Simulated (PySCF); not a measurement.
```xyz
2

At    0.0000    0.0000   -1.4260
At    0.0000    0.0000    1.4260
```

Core potentials replace the inner electrons of At.

All numbers below come from PySCF 2.14.0, PBE0/cc-pVTZ(-PP), non-relativistic Hamiltonian with scalar-relativistic core potentials where named, at a bond length of 2.852 Å.

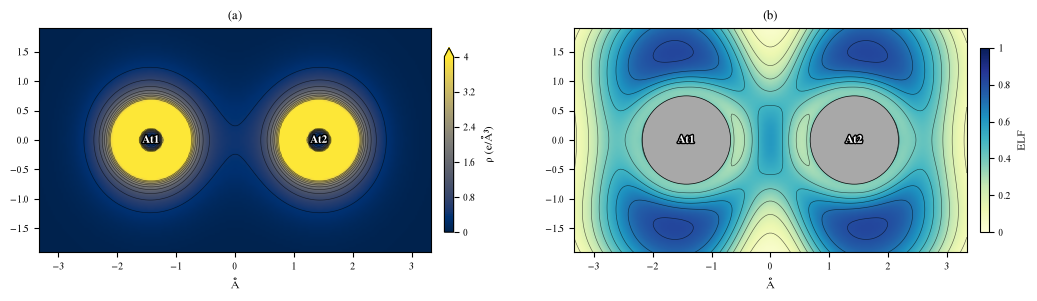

At2. (a) electron density; (b) electron localisation function on a plane that holds the molecular axis. Grey discs cover the atomic cores in the ELF map.

Question: What do the fields say about this system?

Answer: The plane passes through At nuclei.
At–At (2.85 Å): ρ at the midpoint is about 0.43 e/Å³; the ELF reaches about 0.60 near the midpoint.
The ELF also peaks beside At1 and At2, away from the bonds: lone-pair regions.
